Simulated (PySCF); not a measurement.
```xyz
2

Ga    0.0000    0.0000   -0.7570
Cl    0.0000    0.0000    1.4920
```

The calculation used PBE0/cc-pVDZ(-PP), non-relativistic Hamiltonian with scalar-relativistic core potentials where named, at a bond length of 2.249 Å (PySCF).

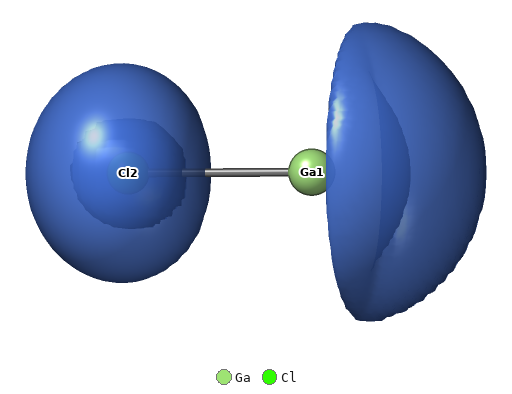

GaCl. Isosurface of the ELF at 0.75 (blue), seen from one side. Only the valence region is drawn (cores and ρ < 0.01 e/Å³ removed).

> Identify the bonds, lone pairs and shells in this picture.

The ELF exceeds this value in one lobe on Ga, pointing away from the bonds (lone pairs) and one region wrapped around Cl (its valence shell).

Values along some short contacts:
Ga–Cl (2.25 Å): the ELF peaks at about 0.85 in the valence shell of Cl, 0.8 Å from its nucleus, and is about 0.50 at the midpoint.
